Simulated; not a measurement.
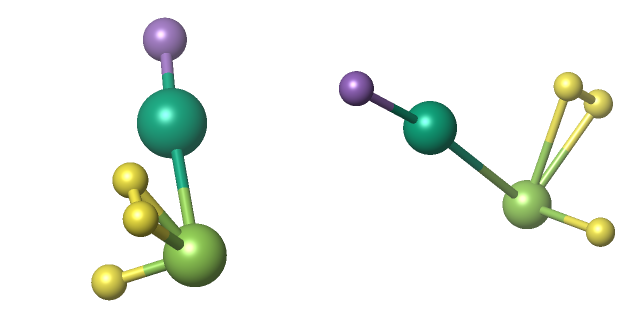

Two views of one molecule. Colours: fluorine purple, magnesium teal, germanium green, hydrogen yellow.

> What is the molecular formula?

FGeH3Mg, 6 atoms: 1 fluorine, 1 germanium, 3 hydrogen and 1 magnesium.

> How many bonds of each kind are drawn?

3 Ge–H, 1 F–Mg, 1 Ge–Mg, 1 H–H. Sticks follow a distance rule.

The parts below concern this one geometry. Atoms keep their numbers from picture to picture. The computed structure is the end point of a PBE0-D4/def2-TZVP optimisation. No frequency run is at hand to confirm it as a minimum.

Dipole moment

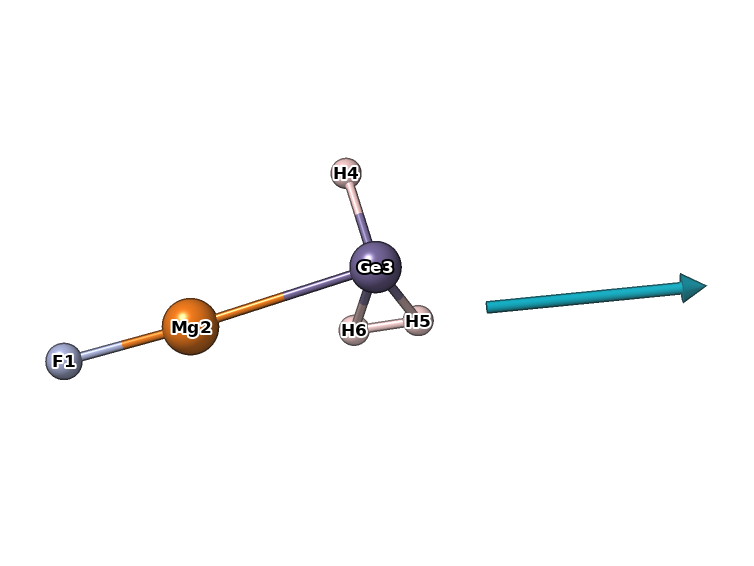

The arrow beside the molecule shows the direction of the dipole moment, from the negative to the positive end (its length means nothing). No frequency run is at hand to confirm it as a minimum. Method: RKS PBE0-D4/def2-TZVP.

> How large is the dipole moment?

2.34 D; it points from the side of F1 to the side of H5 (the outermost atoms at the two ends).

Electronic properties

No frequency run is at hand to confirm it as a minimum. Method: RKS PBE0-D4/def2-TZVPP.

Computed properties:

- HOMO energy (Kohn–Sham orbital): −6.67 eV
- LUMO energy (Kohn–Sham orbital): −1.28 eV
- HOMO–LUMO gap: 5.38 eV

Charges

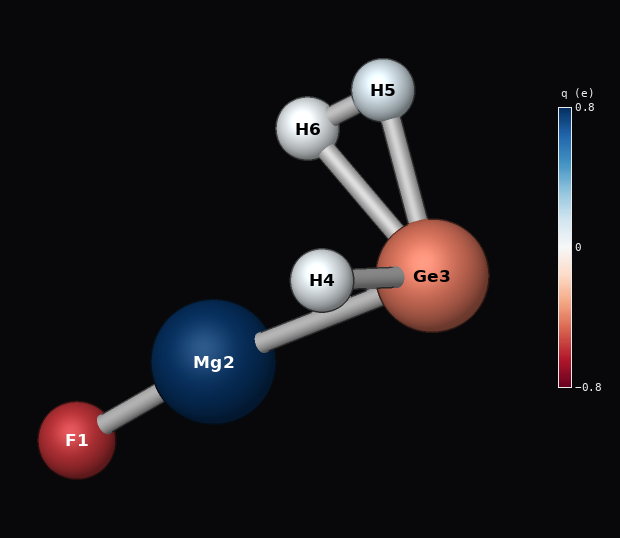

Atoms are coloured by their Mulliken charges. No frequency run is at hand to confirm it as a minimum. Properties computed with RKS PBE0-D4/def2-TZVP.

> Which atom carries the highest charge (most positive or least negative)?

Mg2 (0.79 e).

> And the lowest?

F1 (−0.58 e).

List the Mulliken charges.

```csv
atom,value (e)
F1,−0.58
Mg2,0.79
Ge3,−0.43
H4,0.06
H5,0.11
H6,0.04
```

Mulliken values depend strongly on the basis set and can even reverse the polarity of a bond.

Wall time of the runs with 6 atoms in the input: PBE0-D4/def2-TZVPP, 2.4 s; PBE0-D4/def2-TZVP, 27 s. They ran on 2 threads of Arm Neoverse V1. Launch command: `dft run in.yaml --threads 2 --pin off --events-out ev --progress --plain --max-ram 4352MiB`. Each time covers all that its run computed. The hosts were shared, so the times are rough. The program was a development build.
